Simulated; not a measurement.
**linear Re chain, moments started antiparallel under tension and compression**

Does stretching change the magnetism or the channel count of the linear Re chain, moments started antiparallel?

Calculated with an electronic-structure code; DFT PBE, plane waves, PAW; relaxation of a chain's period, in the first sound run; inputs show where later runs differ.

**1. The starting structure**

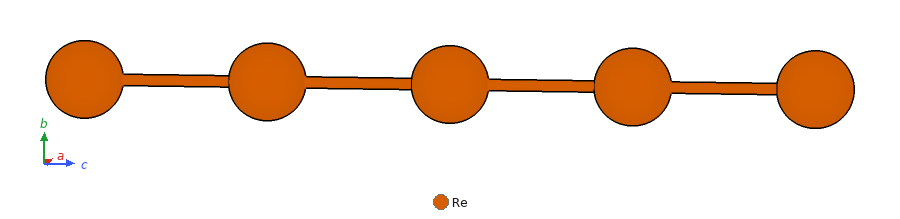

Start, viewed from the side, with the c axis across the page; rhenium orange. 1×1×2 cells are drawn. Some periodic images of atoms are drawn too.

The cell holds 2 atoms: 2 Re. Its edges and angles: a = 7.500 Å, b = 7.500 Å, c = 5.738 Å, α = 90.0°, β = 90.0°, γ = 90.0°. Vacuum lies along a and b. The structure's axis is c.

**2. Relaxation of atoms and period**

Band widths follow the bond lengths, so the chain is relaxed first. The atoms and the third cell vector are free; the box across stays fixed as vacuum. Moments are seeded so that a magnetic state can form if it lies lower. A Fermi-Dirac smearing is set since the result may be a metal. The pressure printed is a third of the stress's trace over the whole box, vacuum included; only the stress along the axis is relaxed.

The input, input.yaml:

```yaml
crystal:
  lattice:
    - [7.5, 0.0, 0.0]
    - [0.0, 7.5, 0.0]
    - [0.0, 0.0, 5.738]
  atoms:
    - { symbol: Re, position: [0.5, 0.5, 0.0], spin: 2.0 }
    - { symbol: Re, position: [0.5, 0.5, 0.5], spin: -2.0 }
magnetization:
  spin_polarized: true
kpoints:
  mp_grid: { grid: [1, 1, 14] }
scf:
  occupations: { method: fermi_dirac, width: 0.05 }
hamiltonian:
  xc: pbe
relax:
  cell: { fix: [a, b, alpha, beta, gamma] }
  max_steps: 60
```

Launch:

```bash
> dft run input.yaml --threads 4 --pin off --max-ram 8192MiB --backend cpu --events-out ev --progress --plain --runs-dir out
```

Numbers of over 12 decimals in the logs are rounded to 6 here.

What it wrote:

```text
Engine: dft, aarch64-unknown-linux-gnu
Pseudopotentials: kind: paw
Pseudopotential: Re, paw, valence charge 15, recommended cutoff 420 eV (normal), Re.paw
Functional definition: PBE
  parameter kappa = 0.804
  parameter beta = 0.066725
  exchange = pbe_x(kappa = kappa, mu = beta*pi^2/3)
  correlation = pbe_c(beta = beta)
Crystal: 2 atoms, lattice volume = 322.763 Å³
Basis set: ecut = 420 eV, 6299 PW (Γ), exchange–correlation on 108×108×80 points (8 copies of the dense FFT grid, shifted against one another)
Bands: 21, of which v1, the nominal top of the filled ones, is band 15 counted from 1 (14 counted from 0)
Symmetry: 16 space group operations
Space group: P4/mmm (ITA 123), of the structure as read, at distance tolerance 6.9e-5 Å
Magnetic group: BNS 123.348 (UNI 1008), of the structure as read, at distance tolerance 6.9e-5 Å
k-points: 8 of 14
Non-local potential: Re, projectors of the file, l = 0: 3, l = 1: 2, l = 2: 2, l = 3: 1
PAW form: soft (Blöchl's): semilocal exchange-correlation on the pseudo side does not see the compensation charge
PAW one-centre angular grid: Re, 590 points (default); XC on 64 Gauss nodes
Initial density: superposition of atomic densities (neutral atoms: chi_scale 0, normalization atom)
Starting moments: Σ|m| = 4 μB on 2 of 2 sites
Starting magnetic order: antiferromagnet; a translation exchanges its spin sublattices: spin-degenerate at every k-point
Initial wavefunctions: pseudopotential atomic-orbital guess
Functional: x = pbe(κ = 0.804, μ = 0.219515), c = pbe(β = 0.066725)
iter 1 solved again at ethr=1.97e-3 eV; its pass at ethr=3.10e-3 eV (dr2=5.91e-1 eV) is discarded
SCF iter   1: F=—  HF=-21722.516738 eV  |F-HF|=—  |Δ(HF+E_count)|=         —  Δρ=1.38e-2 (↑1.38e-2 ↓1.38e-2)  dr2=6.19e-1  dr2_m=4.79e-1  M=0.000 μB ∫|m|=5.135 μB  β_m=0.30  ethr=1.97e-3  ⟨swp⟩=1.0  Hψ=954  notcnv=0
Mixer restart at iter 1: flushing history
preconditioner: auto → LDOS  [metal: Δε(μ)=0.071 eV  Ē_g=2.394 eV  σ=0.050 eV  W_gap=0.34  n_scr=30 (ndim 8)  ℏωp=7.7 eV  f_vac=0.635  D(μ)=3.65/eV (n_scr^D=18)]
spin=Collinear: LDOS preconditioning applied to the charge; magnetization (m = ρ↑ − ρ↓) channel mixes plain (no charge-response kernel on spin).
SCF iter   2: F=—  HF=-21722.693250 eV  |F-HF|=—  |Δ(HF+E_count)|=   1.77e-1  Δρ=1.13e-2 (↑1.13e-2 ↓1.13e-2)  dr2=3.48e-1  dr2_m=3.31e-1  M=0.000 μB ∫|m|=5.505 μB  β_m=0.62  ethr=1.97e-3  ⟨swp⟩=1.5  Hψ=172  notcnv=0
SCF iter   3: F=—  HF=-21723.572126 eV  |F-HF|=—  |Δ(HF+E_count)|=   8.79e-1  Δρ=4.23e-3 (↑4.23e-3 ↓4.23e-3)  dr2=2.46e-2  dr2_m=4.72e-2  M=0.000 μB ∫|m|=6.833 μB  β_m=0.82  ethr=1.16e-3  ⟨swp⟩=3.0  Hψ=396  notcnv=0
SCF iter   4: F=—  HF=-21723.839923 eV  |F-HF|=—  |Δ(HF+E_count)|=         —  Δρ=4.21e-3 (↑4.21e-3 ↓4.21e-3)  dr2=5.19e-3  dr2_m=5.07e-2  M=0.000 μB ∫|m|=7.587 μB  β_m=0.82  ethr=8.21e-5  ⟨swp⟩=2.4  Hψ=335  notcnv=0
Mixer restart at iter 4: flushing history
SCF iter   5: F=—  HF=-21723.839859 eV  |F-HF|=—  |Δ(HF+E_count)|=   6.41e-5  Δρ=1.77e-3 (↑1.77e-3 ↓1.77e-3)  dr2=9.36e-4  dr2_m=9.00e-3  M=0.000 μB ∫|m|=7.711 μB  β_m=0.91  ethr=1.73e-5  ⟨swp⟩=2.0  Hψ=352  notcnv=0
SCF iter   6: F=—  HF=-21723.841044 eV  |F-HF|=—  |Δ(HF+E_count)|=   1.18e-3  Δρ=3.06e-4 (↑3.06e-4 ↓3.06e-4)  dr2=7.05e-4  dr2_m=8.01e-5  M=0.000 μB ∫|m|=7.785 μB  β_m=0.81  ethr=3.12e-6  ⟨swp⟩=3.0  Hψ=359  notcnv=0
SCF iter   7: F=—  HF=-21723.840823 eV  |F-HF|=—  |Δ(HF+E_count)|=   2.21e-4  Δρ=4.79e-5 (↑4.79e-5 ↓4.79e-5)  dr2=3.30e-6  dr2_m=5.35e-6  M=0.000 μB ∫|m|=7.793 μB  β_m=0.91  ethr=2.35e-6  ⟨swp⟩=2.0  Hψ=273  notcnv=0
SCF iter   8: F=—  HF=-21723.840830 eV  |F-HF|=—  |Δ(HF+E_count)|=   7.36e-6  Δρ=9.70e-6 (↑9.70e-6 ↓9.70e-6)  dr2=8.32e-7  dr2_m=1.47e-7  M=0.000 μB ∫|m|=7.796 μB  β_m=0.95  ethr=1.10e-8  ⟨swp⟩=2.2  Hψ=306  notcnv=0
SCF iter   9: F=-21723.840830 eV  HF=-21723.840830 eV  |F-HF|=4.04e-9  |Δ(HF+E_count)|=   2.76e-7  Δρ=1.35e-6 (↑1.35e-6 ↓1.35e-6)  dr2=2.76e-8  dr2_m=5.36e-10  M=0.000 μB ∫|m|=7.797 μB  ethr=3.33e-10  ⟨swp⟩=2.8  Hψ=631  notcnv=0
SCF 1 converged in 9 iterations: F = -21723.840830 eV  dr2 = 2.76e-8
  greatest PAW one-centre occupation: 1.000 electrons in one spin orbital (limit 2), on the Re atom at site 1 (counted from 0), in its partial waves of l = 0
relax step   1: F+E_penalty+E_count = -21723.84083019 eV  Δ(F+E_penalty+E_count) = +0.000e0 eV  max|allowed force component| = 0.000e0 eV/Å  Δτ_max = 0.0000 Å  P = -2.358 GPa  Ω = 322.763 Å³  fix = [a, b, alpha, beta, gamma]  reactions: a -0.131, b -0.131 GPa  (9 SCF iters, dr2 threshold 1.00e-7 eV, accepted)
Crystal: 2 atoms, lattice volume = 307.028 Å³
Basis set: ecut = 420 eV, 6027 PW (Γ), exchange–correlation on 108×108×80 points (8 copies of the dense FFT grid, shifted against one another)
Initial density: handed on by an earlier stage of this run
Starting moments: Σ|m| = 4 μB on 2 of 2 sites; this step starts from the density that it was given
Initial wavefunctions: those handed on with the density
iter 1 solved again at ethr=6.50e-5 eV; its pass at ethr=3.10e-3 eV (dr2=1.95e-2 eV) is discarded
SCF iter   1: F=—  HF=-21724.571942 eV  |F-HF|=—  |Δ(HF+E_count)|=         —  Δρ=4.52e-3 (↑4.52e-3 ↓4.52e-3)  dr2=2.07e-2  dr2_m=5.40e-2  M=0.000 μB ∫|m|=7.139 μB  β_m=0.30  ethr=6.50e-5  ⟨swp⟩=1.1  Hψ=1005  notcnv=0
preconditioner: auto → LDOS  [metal: Δε(μ)=0.057 eV  Ē_g=3.317 eV  σ=0.050 eV  W_gap=0.27  n_scr=30 (ndim 8)  ℏωp=7.9 eV  f_vac=0.649  D(μ)=4.07/eV (n_scr^D=18)]
spin=Collinear: LDOS preconditioning applied to the charge; magnetization (m = ρ↑ − ρ↓) channel mixes plain (no charge-response kernel on spin).
SCF iter   2: F=—  HF=-21724.554717 eV  |F-HF|=—  |Δ(HF+E_count)|=   1.72e-2  Δρ=3.27e-3 (↑3.27e-3 ↓3.27e-3)  dr2=1.08e-2  dr2_m=2.83e-2  M=0.000 μB ∫|m|=7.130 μB  β_m=0.65  ethr=6.50e-5  ⟨swp⟩=1.0  Hψ=168  notcnv=0
SCF iter   3: F=—  HF=-21724.536935 eV  |F-HF|=—  |Δ(HF+E_count)|=   1.78e-2  Δρ=2.64e-4 (↑2.64e-4 ↓2.64e-4)  dr2=2.63e-4  dr2_m=4.26e-5  M=0.000 μB ∫|m|=7.103 μB  β_m=0.82  ethr=3.60e-5  ⟨swp⟩=2.0  Hψ=311  notcnv=0
SCF iter   4: F=—  HF=-21724.537480 eV  |F-HF|=—  |Δ(HF+E_count)|=   5.44e-4  Δρ=5.69e-5 (↑5.69e-5 ↓5.69e-5)  dr2=4.11e-5  dr2_m=1.31e-6  M=0.000 μB ∫|m|=7.099 μB  β_m=0.91  ethr=8.76e-7  ⟨swp⟩=2.5  Hψ=275  notcnv=0
SCF iter   5: F=—  HF=-21724.537503 eV  |F-HF|=—  |Δ(HF+E_count)|=   2.35e-5  Δρ=1.64e-5 (↑1.64e-5 ↓1.64e-5)  dr2=2.49e-6  dr2_m=1.05e-7  M=0.000 μB ∫|m|=7.097 μB  β_m=0.96  ethr=1.37e-7  ⟨swp⟩=2.0  Hψ=222  notcnv=0
[...]
SCF iter   4: F=—  HF=-21725.218945 eV  |F-HF|=—  |Δ(HF+E_count)|=   5.49e-6  Δρ=5.10e-5 (↑5.10e-5 ↓5.10e-5)  dr2=1.75e-5  dr2_m=5.21e-6  M=0.000 μB ∫|m|=6.433 μB  β_m=0.88  ethr=3.30e-7  ⟨swp⟩=2.0  Hψ=266  notcnv=0
SCF iter   5: F=—  HF=-21725.218944 eV  |F-HF|=—  |Δ(HF+E_count)|=   1.80e-6  Δρ=8.87e-6 (↑8.87e-6 ↓8.87e-6)  dr2=2.79e-6  dr2_m=6.00e-8  M=0.000 μB ∫|m|=6.431 μB  β_m=0.94  ethr=5.82e-8  ⟨swp⟩=2.2  Hψ=231  notcnv=0
SCF iter   6: F=—  HF=-21725.218942 eV  |F-HF|=—  |Δ(HF+E_count)|=   1.27e-6  Δρ=3.55e-6 (↑3.55e-6 ↓3.55e-6)  dr2=2.03e-7  dr2_m=1.02e-8  M=0.000 μB ∫|m|=6.430 μB  β_m=0.97  ethr=9.29e-9  ⟨swp⟩=2.0  Hψ=225  notcnv=0
SCF iter   7: F=-21725.218942 eV  HF=-21725.218942 eV  |F-HF|=4.25e-9  |Δ(HF+E_count)|=   1.01e-7  Δρ=1.16e-6 (↑1.16e-6 ↓1.16e-6)  dr2=8.31e-9  dr2_m=1.93e-9  M=0.000 μB ∫|m|=6.430 μB  ethr=6.67e-10  ⟨swp⟩=2.0  Hψ=540  notcnv=0
SCF 3 converged in 7 iterations: F = -21725.218942 eV  dr2 = 8.31e-9
relax step   3: F+E_penalty+E_count = -21725.21894222 eV  Δ(F+E_penalty+E_count) = -6.814e-1 eV  max|allowed force component| = 0.000e0 eV/Å  Δτ_max = 0.0000 Å  P = -2.207 GPa  Ω = 291.338 Å³  energy of the carried Pulay correction = +2.369e-3 eV  fix = [a, b, alpha, beta, gamma]  reactions: a -0.132, b -0.132 GPa  (7 SCF iters, dr2 threshold 2.00e-7 eV, accepted)
[...]
relax step   4: F+E_penalty+E_count = -21725.74454595 eV  Δ(F+E_penalty+E_count) = -5.256e-1 eV  max|allowed force component| = 0.000e0 eV/Å  Δτ_max = 0.0000 Å  P = -1.436 GPa  Ω = 275.603 Å³  energy of the carried Pulay correction = +3.660e-3 eV  fix = [a, b, alpha, beta, gamma]  reactions: a -0.140, b -0.140 GPa  (7 SCF iters, dr2 threshold 2.00e-7 eV, accepted)
[...]
relax step   5: F+E_penalty+E_count = -21725.93492266 eV  Δ(F+E_penalty+E_count) = -1.904e-1 eV  max|allowed force component| = 0.000e0 eV/Å  Δτ_max = 0.0000 Å  P = +0.115 GPa  Ω = 259.869 Å³  energy of the carried Pulay correction = +5.029e-3 eV  fix = [a, b, alpha, beta, gamma]  reactions: a -0.155, b -0.155 GPa  (7 SCF iters, dr2 threshold 2.00e-7 eV, accepted)
[...]
relax step   6: F+E_penalty+E_count = -21725.93807044 eV  Δ(F+E_penalty+E_count) = -3.148e-3 eV  max|allowed force component| = 0.000e0 eV/Å  Δτ_max = 0.0000 Å  P = -0.110 GPa  Ω = 261.578 Å³  energy of the carried Pulay correction = +4.876e-3 eV  fix = [a, b, alpha, beta, gamma]  reactions: a -0.153, b -0.153 GPa  (6 SCF iters, dr2 threshold 2.00e-7 eV, accepted)
Basis set: ecut = 420 eV, 5127 PW (Γ), exchange–correlation on 108×108×64 points (8 copies of the dense FFT grid, shifted against one another)
Initial wavefunctions: pseudopotential atomic-orbital guess (no wavefunctions were taken with the density)
iter 1 solved again at ethr=2.44e-7 eV; its pass at ethr=3.10e-3 eV (dr2=7.33e-5 eV) is discarded
SCF iter   1: F=—  HF=-21725.935022 eV  |F-HF|=—  |Δ(HF+E_count)|=         —  Δρ=1.13e-4 (↑1.13e-4 ↓1.13e-4)  dr2=1.74e-5  dr2_m=5.57e-7  M=0.000 μB ∫|m|=4.792 μB  β_m=0.65  ethr=2.44e-7  ⟨swp⟩=3.9  Hψ=1298  notcnv=0
preconditioner: auto → LDOS  [metal: Δε(μ)=0.153 eV  Ē_g=4.137 eV  σ=0.050 eV  W_gap=0.49  n_scr=10 (ndim 8)  ℏωp=8.6 eV  f_vac=0.654  D(μ)=2.57/eV (n_scr^D=8)]
spin=Collinear: LDOS preconditioning applied to the charge; magnetization (m = ρ↑ − ρ↓) channel mixes plain (no charge-response kernel on spin).
SCF iter   2: F=—  HF=-21725.934835 eV  |F-HF|=—  |Δ(HF+E_count)|=   1.86e-4  Δρ=3.74e-5 (↑3.74e-5 ↓3.74e-5)  dr2=1.71e-6  dr2_m=4.52e-8  M=0.000 μB ∫|m|=4.792 μB  β_m=0.60  ethr=5.79e-8  ⟨swp⟩=2.8  Hψ=278  notcnv=0
SCF iter   3: F=—  HF=-21725.934837 eV  |F-HF|=—  |Δ(HF+E_count)|=   1.16e-6  Δρ=5.72e-6 (↑5.72e-6 ↓5.72e-6)  dr2=8.47e-8  dr2_m=5.54e-9  M=0.000 μB ∫|m|=4.792 μB  β_m=0.75  ethr=5.71e-9  ⟨swp⟩=2.4  Hψ=260  notcnv=0
SCF iter   4: F=—  HF=-21725.934837 eV  |F-HF|=—  |Δ(HF+E_count)|=   1.63e-7  Δρ=1.53e-6 (↑1.53e-6 ↓1.53e-6)  dr2=4.28e-9  dr2_m=2.95e-9  M=0.000 μB ∫|m|=4.792 μB  β_m=0.75  ethr=2.82e-10  ⟨swp⟩=2.0  Hψ=229  notcnv=0
SCF iter   5: F=—  HF=-21725.934837 eV  |F-HF|=—  |Δ(HF+E_count)|=   9.16e-9  Δρ=7.01e-7 (↑7.01e-7 ↓7.01e-7)  dr2=6.30e-10  dr2_m=9.68e-10  M=0.000 μB ∫|m|=4.792 μB  β_m=0.88  ethr=1.43e-11  ⟨swp⟩=2.8  Hψ=300  notcnv=0
SCF iter   6: F=—  HF=-21725.934837 eV  |F-HF|=—  |Δ(HF+E_count)|=   2.36e-8  Δρ=9.41e-8 (↑9.41e-8 ↓9.41e-8)  dr2=1.18e-11  dr2_m=1.63e-11  M=0.000 μB ∫|m|=4.792 μB  β_m=0.94  ethr=2.10e-12  ⟨swp⟩=2.4  Hψ=286  notcnv=0
SCF iter   7: F=-21725.934837 eV  HF=-21725.934837 eV  |F-HF|=1.09e-11  |Δ(HF+E_count)|=   3.42e-9  Δρ=1.59e-8 (↑1.59e-8 ↓1.59e-8)  dr2=1.27e-12  dr2_m=1.66e-13  M=0.000 μB ∫|m|=4.792 μB  ethr=1.00e-12  ⟨swp⟩=5.0  Hψ=721  notcnv=0
SCF 7 converged in 7 iterations: F = -21725.934837 eV  dr2 = 1.27e-12
relax step   7: F+E_penalty+E_count = -21725.93483679 eV  Δ(F+E_penalty+E_count) = +3.234e-3 eV  max|allowed force component| = 0.000e0 eV/Å  Δτ_max = 0.0000 Å  P = -0.116 GPa  Ω = 261.578 Å³  fix = [a, b, alpha, beta, gamma]  reactions: a -0.155, b -0.155 GPa  stress off target by 3.73e-2 GPa on what of the cell is left free  SCF on the basis re-selected at this cell (its energy is not comparable with the rows above)  (7 SCF iters)
basis re-selected at this cell: Δ(F+E_penalty+E_count) = +3.234e-3 eV, ΔP = -0.005 GPa vs the last step (what re-selecting the basis moved, of the pressure what is left beyond the Pulay correction that the steps carried, after the strain that the cell walked since its last selection, with what the two solves' SCF thresholds leave and, on support functions, any second-order correction that the steps lacked; it is no measure of the basis error at this ecutwfc). The dense FFT grid was sized anew with the basis: this SCF ran on 54×54×32 points, the steps before it on 54×54×40, so part of this shift can come from that change (see relax.cell in the input reference). [rest of the remark cut]
SCF converged after 7 iterations
Magnetization: 0.0000 μB (15.0000 up, 15.0000 down)
Absolute magnetization: 4.7921 μB (∫|ρ↑−ρ↓|, with the PAW one-centre terms)
Spin contamination: 1.7618 ħ² per cell (⟨S²⟩ above its minimum at these occupations)
Per-site moments (μB) at R_I (Å): [(1.435308, 0.959118), (-1.435308, 0.959118)]
Free energy (F): -21725.934837 eV
Harris-Foulkes:  -21725.934837 eV  (|F-HF|=1.09e-11)
Internal energy: -21725.914659 eV  (E = F + TS)
E sigma→0 (E₀):  -21725.924748 eV
Entropy (-TS):   -0.020177 eV (-10.089 meV/atom)
Fermi energy:    -1.148825 eV
--- Per-component energies (eV) ---
  E_band       = -890.221315
  E_kinetic    = 1070.790904
  E_local      = -6967.265399  (includes V_loc(G=0)·N_el)
  E_nonlocal   = 110.705796
  E_hartree    = 2890.288885
  E_xc         = -797.080992
  E_vxc        = -593.766038  (∫ρ·V_xc dr)
  E_paw        = -17321.756113  (= ΣΔE_a)
  E_vpaw       = -291.264243  (= ΣTr[D̂ρ^β])
  E_aug_tail   = -0.000151  (compensation charges beyond the density's cutoff)
  E_ewald      = -711.597590
  E_smearing   = -0.020177  (= −TS)
  E_closure    = -0.000000  (closes the sum)
  Σ components = -21725.934837   (vs F -21725.934837, Δ=0.00e0)
--- Forces (eV/Å), atoms counted from 1 ---
  atom   1  Re     0.00000000    -0.00000000     0.00000000
  atom   2  Re     0.00000000    -0.00000000     0.00000000
  max |Σ_I F_I| component: 1.77e-28 eV/Å
--- Stress (GPa, compression-positive) ---
       -0.154882       0.000000       0.000000
        0.000000      -0.154882       0.000000
        0.000000       0.000000      -0.037274
  P = ⅓ Tr σ = -0.1157 GPa (-1.157 kbar)
--- Relaxed structure (6 steps of the walk, 6 accepted, 1 SCFs on fresh bases) ---
  F+E_penalty+E_count = -21725.93483679 eV   max|allowed force component| = 0.000e0 eV/Å   (the final SCF, on the basis selected at the relaxed cell)
  cell:  # Å, volume = 261.5777 Å³
    - [7.5, 0.0, 0.0]
    - [0.0, 7.5, 0.0]
    - [0.0, 0.0, 4.650271]
  atoms:
    - { symbol: Re, position: [0.5, 0.5, 0.0] }
    - { symbol: Re, position: [0.5, 0.5, 0.5] }
```

Run time: 6.7 s. Hardware: 4 threads of Arm Neoverse V2, shared host; peak memory 0.59 GiB; 24 s of CPU time.

Relaxation path:

```
step  energy less that of the first step (eV)  largest force component (eV/Å)  pressure (GPa)  volume (Å³)
   1                                   0.0000                          0.0000           -2.36       322.76
   2                                  -0.6967                          0.0000           -2.51       307.03
   3                                  -1.3781                          0.0000           -2.21       291.34
   4                                  -1.9037                          0.0000           -1.44       275.60
   5                                  -2.0941                          0.0000            0.12       259.87
   6                                  -2.0972                          0.0000           -0.11       261.58
  7*                                  -2.0940                          0.0000           -0.12       261.58
```

Relaxation steps marked * repeat the geometry before them on a plane-wave basis chosen anew for their cell, so energy and pressure can jump there.

Forces are held to the 16 operations that the run works with; a distortion that breaks them can't arise in this run.

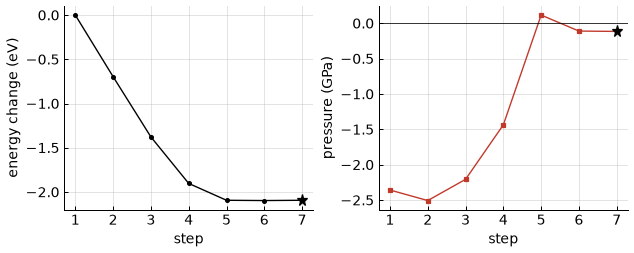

Energy and pressure along the relaxation. Stars mark steps on a basis chosen anew.

```
cell as run  before  after   change
      c (Å)   5.738  4.650  -19.0 %
```

Final coordinates:

```
Re
1.0
     7.50000    0.00000    0.00000
     0.00000    7.50000    0.00000
     0.00000    0.00000    4.65027
Re
2
Direct
  0.50000 0.50000 0.00000
  0.50000 0.50000 0.50000
```

This step gave:

| Item | Value |
| --- | --- |
| energy at zero smearing | -21725.9247 eV |
| absolute moment | 4.792 μB |
| cell length along the wire | 4.650 Å |

Site moment by atom:

```
atom  site moment (μB)
 Re1              1.44
 Re2             -1.44
```

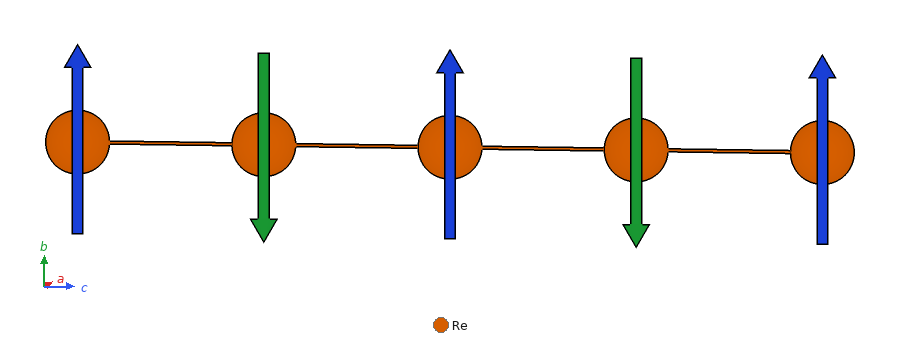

Site moment as arrows, the longest 1.44 μB. Up and down stand for the sign. Arrows give size and sign along the axis of quantisation, drawn up and down the page. The two directions have two colours. 1×1×2 cells are drawn. Some periodic images of atoms are drawn too.

The cell's length comes to 4.650 Å with an absolute moment of 4.79 μB a cell. That is -19 % against the start, more than a small adjustment.

(Continued in part 2 of 3.)

[Logs are printed without paths, hosts, clocks, repeated set-up lines and the standing remarks that a program may print on its own settings, such as how far it seeks lower states.]

[Hosts, paths, dates, database ids (printed as entryN), source tags and the programs' standing remarks are cut or masked in the printed files.]
